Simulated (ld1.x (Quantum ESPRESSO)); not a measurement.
Pseudopotential generation for Ce

System: cerium (Ce, Z = 58), core [Kr] 4d10, reference valence 4f1 5s2 5p6 5d1 6s0 6p0 (an ion of charge +2), valence charge 12.
Method: TM potential, PBE, scalar-relativistic, made with ld1.x (Quantum ESPRESSO) 7.5.

**Input file**
```
 &input
   title='Ce', zed=58., rel=1, dft='PBE', iswitch=3,
   config='[Xe] 4f1 5d1 6s0 6p0',
   nld=4, rlderiv=3.00, eminld=-6.0, emaxld=5.0, deld=0.02
 /
 &inputp
   pseudotype=2, tm=.true., lloc=1,
   nlcc=.false.,
   file_pseudopw='Ce.UPF', file_wfcaegen='ae.wfc', file_wfcncgen='nc.wfc', file_beta='beta', file_chi='chi'
 /
4
5S  1  0   2.00   0.00  2.25  2.25  0.0
5D  3  2   1.00   0.00  2.75  2.75  0.0
4F  4  3   1.00   0.00  0.95  0.95  0.0
5P  2  1   6.00   0.00  2.35  2.35  0.0
 &test
   configts(1)='4f1 5s2 5p6 5d1 6s0 6p0'
 /
```

Hardware: 1 CPU thread, shared host.

Command:
```bash
ld1.x < Ce.in > Ce.out
```

**The program's output**
```
     Program LD1 v.7.5
     --------------------------- All-electron run ----------------------------

     Ce
     scalar relativistic calculation

     atomic number is 58.00
     dft =PBE   lsd =0 sic =0 latt =0  beta=0.20 tr2=1.0E-14
     Exchange-correlation= PBE
                           (   1   4   3   4   0   0   0)
     mesh =1255 r(mesh) = 100.94310 a.u. xmin = -7.00 dx = 0.01250
     1 Ry =  13.60569312 eV, c = 137.03599908

     n l     nl                  e(Ry)          e(Ha)          e(eV)
     1 0     1S 1( 2.00)     -2960.8350     -1480.4175    -40284.2120
     2 0     2S 1( 2.00)      -474.8670      -237.4335     -6460.8940
     2 1     2P 1( 6.00)      -425.3731      -212.6865     -5787.4956
     3 0     3S 1( 2.00)      -102.9983       -51.4992     -1401.3635
     3 1     3P 1( 6.00)       -87.2598       -43.6299     -1187.2299
     4 0     4S 1( 2.00)       -21.5957       -10.7979      -293.8249
     4 1     4P 1( 6.00)       -16.4585        -8.2293      -223.9299
     3 2     3D 1(10.00)       -64.9111       -32.4555      -883.1602
     5 0     5S 1( 2.00)        -3.9228        -1.9614       -53.3724
     5 1     5P 1( 6.00)        -2.6411        -1.3206       -35.9346
     4 2     4D 1(10.00)        -9.0658        -4.5329      -123.3464
     4 3     4F 1( 1.00)        -1.3361        -0.6681       -18.1791
     5 2     5D 1( 1.00)        -1.0918        -0.5459       -14.8545
     6 0     6S 1( 0.00)        -1.0116        -0.5058       -13.7631
     6 1     6P 1( 0.00)        -0.7409        -0.3704       -10.0800

     final scf error:  5.7E-15 reached in  34 iterations

     Etot =  -17719.659619 Ry,   -8859.829810 Ha, -241088.251026 eV

     Ekin =   18782.129317 Ry,    9391.064658 Ha,  255543.887681 eV
     Encl =  -42870.493766 Ry,  -21435.246883 Ha, -583282.782208 eV
     Eh   =    6786.519454 Ry,    3393.259727 Ha,   92335.301067 eV
     Exc  =    -417.814625 Ry,    -208.907312 Ha,   -5684.657568 eV

     normalization and overlap integrals

     s(1S/1S) =  1.000000  <r> =   0.0246  <r2> =    0.0008  r(max) =   0.0158
     s(2S/2S) =  1.000000  <r> =   0.1052  <r2> =    0.0131  r(max) =   0.0887
     s(2P/2P) =  1.000000  <r> =   0.0924  <r2> =    0.0104  r(max) =   0.0717
     s(3S/3S) =  1.000000  <r> =   0.2786  <r2> =    0.0887  r(max) =   0.2534
     s(3P/3P) =  1.000000  <r> =   0.2767  <r2> =    0.0887  r(max) =   0.2502
     s(4S/4S) =  1.000000  <r> =   0.6373  <r2> =    0.4580  r(max) =   0.5928
     s(4P/4P) =  1.000000  <r> =   0.6747  <r2> =    0.5174  r(max) =   0.6154
     s(3D/3D) =  1.000000  <r> =   0.2536  <r2> =    0.0758  r(max) =   0.2049
     s(5S/5S) =  1.000000  <r> =   1.5148  <r2> =    2.5746  r(max) =   1.3697
     s(5P/5P) =  1.000000  <r> =   1.7457  <r2> =    3.4423  r(max) =   1.5520
     s(4D/4D) =  1.000000  <r> =   0.7441  <r2> =    0.6420  r(max) =   0.6551
     s(4F/4F) =  1.000000  <r> =   1.0870  <r2> =    1.5435  r(max) =   0.7061
     s(5D/5D) =  1.000000  <r> =   2.5414  <r2> =    7.4675  r(max) =   2.0690
     s(6S/6S) =  1.000000  <r> =   3.6960  <r2> =   15.2247  r(max) =   3.3688
     s(6P/6P) =  1.000000  <r> =   4.4330  <r2> =   21.9040  r(max) =   4.0636

     ------------------------ End of All-electron run ------------------------

     --------------------- Generating NC pseudopotential ---------------------

      Generating local pot.: lloc=1, matching radius rcloc =   2.3500

      Wfc   5S  rcut= 2.258  Using Troullier-Martins method

      Wfc   5D  rcut= 2.758  Using Troullier-Martins method

      Wfc   4F  rcut= 0.941  Using Troullier-Martins method

     ------------------- End of pseudopotential generation -------------------

     --------------------------- All-electron run ----------------------------

     Ce
     scalar relativistic calculation

     atomic number is 58.00
     dft =PBE   lsd =0 sic =0 latt =0  beta=0.20 tr2=1.0E-14
     Exchange-correlation= PBE
                           (   1   4   3   4   0   0   0)
     mesh =1255 r(mesh) = 100.94310 a.u. xmin = -7.00 dx = 0.01250
     1 Ry =  13.60569312 eV, c = 137.03599908

     n l     nl                  e(Ry)          e(Ha)          e(eV)
     1 0     1S 1( 2.00)     -2960.8350     -1480.4175    -40284.2120
     2 0     2S 1( 2.00)      -474.8670      -237.4335     -6460.8940
     2 1     2P 1( 6.00)      -425.3731      -212.6865     -5787.4956
     3 0     3S 1( 2.00)      -102.9983       -51.4992     -1401.3635
     3 1     3P 1( 6.00)       -87.2598       -43.6299     -1187.2299
     4 0     4S 1( 2.00)       -21.5957       -10.7979      -293.8249
     4 1     4P 1( 6.00)       -16.4585        -8.2293      -223.9299
     3 2     3D 1(10.00)       -64.9111       -32.4555      -883.1602
     5 0     5S 1( 2.00)        -3.9228        -1.9614       -53.3724
     5 1     5P 1( 6.00)        -2.6411        -1.3206       -35.9346
     4 2     4D 1(10.00)        -9.0658        -4.5329      -123.3464
     4 3     4F 1( 1.00)        -1.3361        -0.6681       -18.1791
     5 2     5D 1( 1.00)        -1.0918        -0.5459       -14.8545
     6 0     6S 1( 0.00)        -1.0116        -0.5058       -13.7631
     6 1     6P 1( 0.00)        -0.7409        -0.3704       -10.0800

     final scf error:  5.7E-15 reached in  34 iterations

     Etot =  -17719.659619 Ry,   -8859.829810 Ha, -241088.251026 eV

     Ekin =   18782.129317 Ry,    9391.064658 Ha,  255543.887681 eV
     Encl =  -42870.493766 Ry,  -21435.246883 Ha, -583282.782208 eV
     Eh   =    6786.519454 Ry,    3393.259727 Ha,   92335.301067 eV
     Exc  =    -417.814625 Ry,    -208.907312 Ha,   -5684.657568 eV

     normalization and overlap integrals

     s(1S/1S) =  1.000000  <r> =   0.0246  <r2> =    0.0008  r(max) =   0.0158
     s(2S/2S) =  1.000000  <r> =   0.1052  <r2> =    0.0131  r(max) =   0.0887
     s(2P/2P) =  1.000000  <r> =   0.0924  <r2> =    0.0104  r(max) =   0.0717
     s(3S/3S) =  1.000000  <r> =   0.2786  <r2> =    0.0887  r(max) =   0.2534
     s(3P/3P) =  1.000000  <r> =   0.2767  <r2> =    0.0887  r(max) =   0.2502
     s(4S/4S) =  1.000000  <r> =   0.6373  <r2> =    0.4580  r(max) =   0.5928
     s(4P/4P) =  1.000000  <r> =   0.6747  <r2> =    0.5174  r(max) =   0.6154
     s(3D/3D) =  1.000000  <r> =   0.2536  <r2> =    0.0758  r(max) =   0.2049
     s(5S/5S) =  1.000000  <r> =   1.5148  <r2> =    2.5746  r(max) =   1.3697
     s(5P/5P) =  1.000000  <r> =   1.7457  <r2> =    3.4423  r(max) =   1.5520
     s(4D/4D) =  1.000000  <r> =   0.7441  <r2> =    0.6420  r(max) =   0.6551
     s(4F/4F) =  1.000000  <r> =   1.0870  <r2> =    1.5435  r(max) =   0.7061
     s(5D/5D) =  1.000000  <r> =   2.5414  <r2> =    7.4675  r(max) =   2.0690
     s(6S/6S) =  1.000000  <r> =   3.6960  <r2> =   15.2247  r(max) =   3.3688
     s(6P/6P) =  1.000000  <r> =   4.4330  <r2> =   21.9040  r(max) =   4.0636

     ------------------------ End of All-electron run ------------------------

     Computing logarithmic derivative in   2.99165

 %%%%%%%%%%%%%%%%%%%%%%%%%%%%%%%%%%%%%%%%%%%%%%%%%%%%%%%%%%%%%%%%%%%%%%%%%%%%%%
     Error in routine run_pseudo (1):
     Errors in PS-KS equation
 %%%%%%%%%%%%%%%%%%%%%%%%%%%%%%%%%%%%%%%%%%%%%%%%%%%%%%%%%%%%%%%%%%%%%%%%%%%%%%

     stopping ...
```

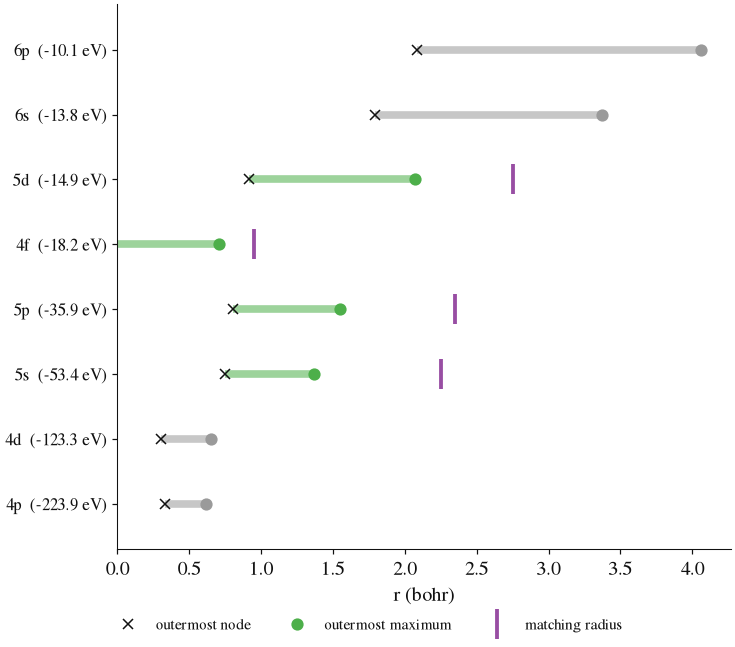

Outer shells of the all-electron reference atom: each bar runs from the outermost node (or the nucleus) to the outermost maximum of u(r); the tick is the radius chosen for the pseudo-wave. Shells without a tick have no pseudo-wave of their own. Levels, nodes and maxima are from ld1.x, scalar-relativistic.

- Radii against the shells: 5s: 2.25 bohr, outside the maximum; 5p: 2.35 bohr, outside the maximum; 4f: 0.95 bohr, outside the maximum; 5d: 2.75 bohr, outside the maximum.

**Outcome**

```
 quantity                value
  outcome  ended with an error
wall time                0.6 s
```

**What went wrong**

The generator stopped with the message “run_pseudo: Errors in PS-KS equation”. In words: the pseudo-atom solver did not find the valence states with the expected number of nodes, which is the usual sign of a ghost state.
